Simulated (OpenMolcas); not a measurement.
**A workflow on AlH2S (SMILES [AlH][SH])**

Aim: a single-point energy (UHF/STO-3G), then a single-point energy (CASSCF(3,3)/STO-3G), then a single-point energy (CASPT2(3,3)/STO-3G), then the energy (SC-NEVPT2(3,3)/STO-3G), then a single-point energy (MRCI(3,3)/STO-3G) of AlH2S. 

Program for the calculation: OpenMolcas 26.06.

2 further runs of the same task are left out: 2 set aside as unsound or not needed.

### Step 1. The molecule

AlH2S has 4 atoms, charge 0, and is taken as a doublet. As SMILES, `[AlH][SH]`. The S2–H4 distance was set to 1.993 Å, away from the relaxed value. At this shape a bond of the SMILES string is far longer than usual.

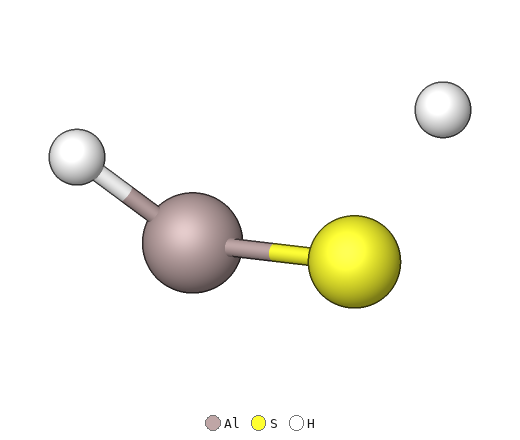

Viewed from a chosen angle; aluminium light grey, sulfur yellow, hydrogen white.

### Step 2. The energy at UHF/STO-3G (run 1)

The input, step1.inp:

```
&GATEWAY
 BasLib=$CurrDir
 Coord
 4
 angstrom
 Al       0.569368      -1.322334      -0.069362
 S        1.478008       0.693256       0.108668
 H       -0.231892      -1.892034       1.158378
 H       -0.168730       1.607180      -0.544510
 Basis=STO-3G
 Group=NoSym

&SEWARD

&SCF
 UHF
 Spin=2
 Scramble=0.25
 PrOrbitals=1 1
```

The basis set STO-3G is read from a file made from the Basis Set Exchange's data (not shown).

Command:

```console
$ export MOLCAS_MEM=1860
$ pymolcas step1.inp > step1.log
```

Standard output:

```text
--- Start Module: gateway ---
[...]
--- Stop Module: gateway /rc=_RC_ALL_IS_WELL_ ---
--- Start Module: seward ---
[...]
      Basis functions           20
--- Stop Module: seward /rc=_RC_ALL_IS_WELL_ ---
--- Start Module: scf ---
[...]
       Convergence after  31 Iterations
[...]
::    Total SCF energy                               -633.1915265038
[...]
      Total spin, S                                     0.7642005648
[...]
      Total electronic charge=   31.000000
      Total            charge=   -0.000000
[...]
      Dipole Moment (debye):
      Origin of the operator (angstrom)=    1.0204   -0.2264    0.0364
                   X= -3.5721E-01               Y= -2.4038E+00               Z= -1.3145E+00           Total=  2.7629E+00
      Quadrupole Moment (debye*angstrom):
[...]
--- Stop Module: scf /rc=_RC_ALL_IS_WELL_ ---
[...]
```

Wall time 2.1 s (1 thread of Arm Neoverse V1, shared host); peak memory 0.37 GiB.

### Step 3. A single-point energy at CASSCF(3,3)/STO-3G (run 2)

The input, step2.input:

```
&GATEWAY
  BASLIB=$CurrDir
  COORD
  4
  angstrom
  Al       0.569368      -1.322334      -0.069362
  S        1.478008       0.693256       0.108668
  H       -0.231892      -1.892034       1.158378
  H       -0.168730       1.607180      -0.544510
  BASIS=STO-3G
  GROUP=NoSym

&SEWARD

&RASSCF
  FILEORB=$CurrDir/step1.UnaOrb
  SPIN=2
  NACTEL=3 0 0
  INACTIVE=14
  RAS2=3
  ORBLISTING=Nothing
  ORBAPPEAR=Compact
```

The basis set STO-3G is read from a file made from the Basis Set Exchange's data (not shown).

Command:

```console
$ export MOLCAS_MEM=1860
$ pymolcas step2.input > step2.log
```

Standard output:

```text
--- Start Module: gateway ---
[...]
--- Stop Module: gateway /rc=_RC_ALL_IS_WELL_ ---
--- Start Module: seward ---
[...]
      Basis functions           20
--- Stop Module: seward /rc=_RC_ALL_IS_WELL_ ---
--- Start Module: rasscf ---
[...]
      Number of active orbitals                  3
[...]
      Spin quantum number                      0.5
[...]
      Active orbitals                            3
[...]
      Number of CSFs                             8
[...]
      Number of root(s) required                 1
[...]
      Convergence after 15 iterations
[...]
      printout of CI-coefficients larger than  0.05 for root  1
      energy=    -633.231325
      conf/sym  111     Coeff  Weight
             1  2u0  -0.94589 0.89472
             8  0u2  -0.32326 0.10450
      Natural orbitals and occupation numbers for root  1
      sym 1:   1.790132   1.000035   0.209833
      ************************************************************************************************************************
      *                                                    Final results                                                     *
[...]
::    RASSCF root number  1 Total energy:   -633.23132506
[...]
      Total electronic charge=   31.000000
      Total            charge=   -0.000000
[...]
      Dipole Moment (debye):
      Origin of the operator (angstrom)=    1.0204   -0.2264    0.0364
                   X= -3.7123E-01               Y= -2.3949E+00               Z= -1.3416E+00           Total=  2.7701E+00
      Quadrupole Moment (debye*angstrom):
[...]
--- Stop Module: rasscf /rc=_RC_ALL_IS_WELL_ ---
[...]
```

It took 1.9 s on 1 thread of Arm Neoverse V1, shared host; peak memory 0.37 GiB.

### Step 4. A single-point energy at CASPT2(3,3)/STO-3G (run 3)

The input, step3.inp:

```
&gateway
  baslib
  $CurrDir
  coord
  4
  angstrom
  Al       0.569368      -1.322334      -0.069362
  S        1.478008       0.693256       0.108668
  H       -0.231892      -1.892034       1.158378
  H       -0.168730       1.607180      -0.544510
  basis
  STO-3G
  group
  NoSym

&seward

&rasscf
  fileorb
  $CurrDir/step2.RasOrb
  spin
  2
  nactel
  3 0 0
  inactive
  14
  ras2
  3
  orblisting
  Nothing
  orbappear
  Compact

&caspt2
  imaginary
  0.1
  frozen
  10
```

The basis set STO-3G is read from a file made from the Basis Set Exchange's data (not shown).

Command:

```console
$ export MOLCAS_MEM=1860
$ pymolcas step3.inp > step3.log
```

Standard output:

```text
--- Start Module: gateway ---
[...]
--- Stop Module: gateway /rc=_RC_ALL_IS_WELL_ ---
[...]
      Basis functions           20
[...]
--- Start Module: rasscf ---
[...]
      Number of active orbitals                  3
[...]
      Spin quantum number                      0.5
[...]
      Active orbitals                            3
[...]
      Number of CSFs                             8
[...]
      Number of root(s) required                 1
[...]
      Convergence after  4 iterations
[...]
      printout of CI-coefficients larger than  0.05 for root  1
      energy=    -633.231325
      conf/sym  111     Coeff  Weight
             1  2u0  -0.94589 0.89472
             8  0u2  -0.32326 0.10450
      Natural orbitals and occupation numbers for root  1
      sym 1:   1.790132   1.000035   0.209833
      ************************************************************************************************************************
      *                                                    Final results                                                     *
[...]
::    RASSCF root number  1 Total energy:   -633.23132506
[...]
      Total electronic charge=   31.000000
      Total            charge=   -0.000000
[...]
      Dipole Moment (debye):
      Origin of the operator (angstrom)=    1.0204   -0.2264    0.0364
                   X= -3.7119E-01               Y= -2.3949E+00               Z= -1.3416E+00           Total=  2.7701E+00
      Quadrupole Moment (debye*angstrom):
[...]
--- Stop Module: rasscf /rc=_RC_ALL_IS_WELL_ ---
--- Start Module: caspt2 ---
[...]
      E2 (Variational):          -0.0298240242
      Total energy:            -633.2611490823
[...]
      Reference weight:           0.98109
[...]
::    CASPT2 Root  1     Total energy:   -633.26114908
[...]
--- Stop Module: caspt2 /rc=_RC_ALL_IS_WELL_ ---
[...]
```

It took 1.7 s on 1 thread of Arm Neoverse V1, shared host; peak memory 0.37 GiB.

### Step 5. The energy at SC-NEVPT2(3,3)/STO-3G (run 4)

The input, step4.input:

```
* AlH2S NEVPT2
&gateway
baslib = $CurrDir
coord
4
angstrom
Al       0.569368      -1.322334      -0.069362
S        1.478008       0.693256       0.108668
H       -0.231892      -1.892034       1.158378
H       -0.168730       1.607180      -0.544510
basis = STO-3G
group = NoSym
&seward
&rasscf
fileorb = $CurrDir/step2.RasOrb
spin = 2
nactel = 3 0 0
inactive = 14
ras2 = 3
orblisting = Nothing
orbappear = Compact
&caspt2
sc-nevpt2
frozen = 10
```

The basis set STO-3G is read from a file made from the Basis Set Exchange's data (not shown).

Command:

```console
$ export MOLCAS_MEM=1860
$ pymolcas step4.input > step4.log
```

Standard output:

```text
--- Start Module: gateway ---
[...]
--- Stop Module: gateway /rc=_RC_ALL_IS_WELL_ ---
[...]
      Basis functions           20
[...]
--- Start Module: rasscf ---
[...]
      Number of active orbitals                  3
[...]
      Spin quantum number                      0.5
[...]
      Active orbitals                            3
[...]
      Number of CSFs                             8
[...]
      Number of root(s) required                 1
[...]
      Convergence after  4 iterations
[...]
      printout of CI-coefficients larger than  0.05 for root  1
      energy=    -633.231325
      conf/sym  111     Coeff  Weight
             1  2u0  -0.94589 0.89472
             8  0u2  -0.32326 0.10450
      Natural orbitals and occupation numbers for root  1
      sym 1:   1.790132   1.000035   0.209833
      ************************************************************************************************************************
      *                                                    Final results                                                     *
[...]
::    RASSCF root number  1 Total energy:   -633.23132506
[...]
      Total electronic charge=   31.000000
      Total            charge=   -0.000000
[...]
      Dipole Moment (debye):
      Origin of the operator (angstrom)=    1.0204   -0.2264    0.0364
                   X= -3.7119E-01               Y= -2.3949E+00               Z= -1.3416E+00           Total=  2.7701E+00
      Quadrupole Moment (debye*angstrom):
[...]
--- Stop Module: rasscf /rc=_RC_ALL_IS_WELL_ ---
--- Start Module: caspt2 ---
[...]
      E2 (Variational):          -0.0291418501
[...]
      E2 (Variational):          -0.0290439165
      Total energy:            -633.2603689746
[...]
      Reference weight:           0.98191
[...]
::    SC-NEVPT2 Root  1     Total energy:   -633.26036897
[...]
--- Stop Module: caspt2 /rc=_RC_ALL_IS_WELL_ ---
[...]
```

Wall time 1.7 s (1 thread of Arm Neoverse V1, shared host); peak memory 0.37 GiB.

### Step 6. The energy at MRCI(3,3)/STO-3G (run 5)

The input, step5.input:

```
* AlH2S MRCI
&GATEWAY
BasLib=$CurrDir
Coord
4
angstrom
Al       0.569368      -1.322334      -0.069362
S        1.478008       0.693256       0.108668
H       -0.231892      -1.892034       1.158378
H       -0.168730       1.607180      -0.544510
Basis=STO-3G
Group=NoSym
&SEWARD
&RASSCF
FileOrb=$CurrDir/step2.RasOrb
Spin=2
Nactel=3 0 0
Inactive=14
Ras2=3
OrbListing=Nothing
OrbAppear=Compact
&MOTRA
LumOrb
Frozen=10
&GUGA
Electrons=11
Spin=2
Inactive=4
Active=3
CIAll=1
&MRCI
SDCI
```

The basis set STO-3G is read from a file made from the Basis Set Exchange's data (not shown).

Command:

```console
$ export MOLCAS_MEM=1860
$ pymolcas step5.input > step5.log
```

Standard output:

```text
--- Start Module: gateway ---
[...]
--- Stop Module: gateway /rc=_RC_ALL_IS_WELL_ ---
[...]
      Basis functions           20
[...]
      Number of active orbitals                  3
[...]
      Spin quantum number                      0.5
[...]
      Active orbitals                            3
[...]
      Number of CSFs                             8
[...]
      Number of root(s) required                 1
[...]
      Convergence after  4 iterations
[...]
      printout of CI-coefficients larger than  0.05 for root  1
      energy=    -633.231325
      conf/sym  111     Coeff  Weight
             1  2u0  -0.94589 0.89472
             8  0u2  -0.32326 0.10450
      Natural orbitals and occupation numbers for root  1
      sym 1:   1.790132   1.000035   0.209833
      ************************************************************************************************************************
      *                                                    Final results                                                     *
[...]
::    RASSCF root number  1 Total energy:   -633.23132506
[...]
      Dipole Moment (debye):
      Origin of the operator (angstrom)=    1.0204   -0.2264    0.0364
                   X= -3.7119E-01               Y= -2.3949E+00               Z= -1.3416E+00           Total=  2.7701E+00
      Quadrupole Moment (debye*angstrom):
[...]
--- Start Module: guga ---
[...]
--- Start Module: mrci ---
[...]
       (But an ACPF correction will be computed)
       USE THE DEFAULT ACPF G-VALUE GFAC=  0.18181818181818182
[...]
                      CI ENERGY:  -633.27389469
[...]
                ACPF CORRECTION:    -0.00162747
[...]
      Total electronic charge=   31.000000
      Total            charge=   -0.000000
[...]
     ACPF CORRECTION:     -0.00162747
[...]
  CI State   1     Total energy:   -633.27389469     QDav:     -0.00200618     QACPF:     -0.00162747
[...]
```

Run time: 2 s. Hardware: 1 thread of Arm Neoverse V1, shared host; peak memory 0.37 GiB.

### Step 7. Outcome

| quantity | value |
| --- | --- |
| run 1, UHF/STO-3G: total energy | -633.19153 Eh |
| run 1, UHF/STO-3G: dipole moment | 2.76 D |
| run 1, UHF/STO-3G: HOMO energy (highest over α and β) | -4.11 eV |
| run 1, UHF/STO-3G: LUMO energy (lowest over α and β) | 6.66 eV |
| run 1, UHF/STO-3G: ⟨S²⟩ | 1.348 |
| run 2, CASSCF(3,3)/STO-3G: total energy | -633.23133 Eh |
| run 2, CASSCF(3,3)/STO-3G: dipole moment (CASSCF density) | 2.77 D |
| run 3, CASPT2(3,3)/STO-3G: total energy | -633.26115 Eh |
| run 3, CASPT2(3,3)/STO-3G: dipole moment (CASSCF density) | 2.77 D |
| run 4, SC-NEVPT2(3,3)/STO-3G: total energy | -633.26037 Eh |
| run 4, SC-NEVPT2(3,3)/STO-3G: dipole moment (CASSCF density) | 2.77 D |
| run 5, MRCI(3,3)/STO-3G: total energy | -633.27389 Eh |
| run 5, MRCI(3,3)/STO-3G: dipole moment (CASSCF density) | 2.77 D |

What this shows: ⟨S²⟩ (run 1, UHF/STO-3G) is 1.35 where a pure doublet has 0.75: the reference is spin-contaminated. The run (run 1, UHF/STO-3G) may have ended on a state above the lowest. Mulliken charges (run 4, SC-NEVPT2(3,3)/STO-3G) of the CASSCF density run from -0.29 on H3 to +0.60 on Al1. Mulliken charges (run 5, MRCI(3,3)/STO-3G) of the CASSCF density run from -0.29 on H3 to +0.60 on Al1.
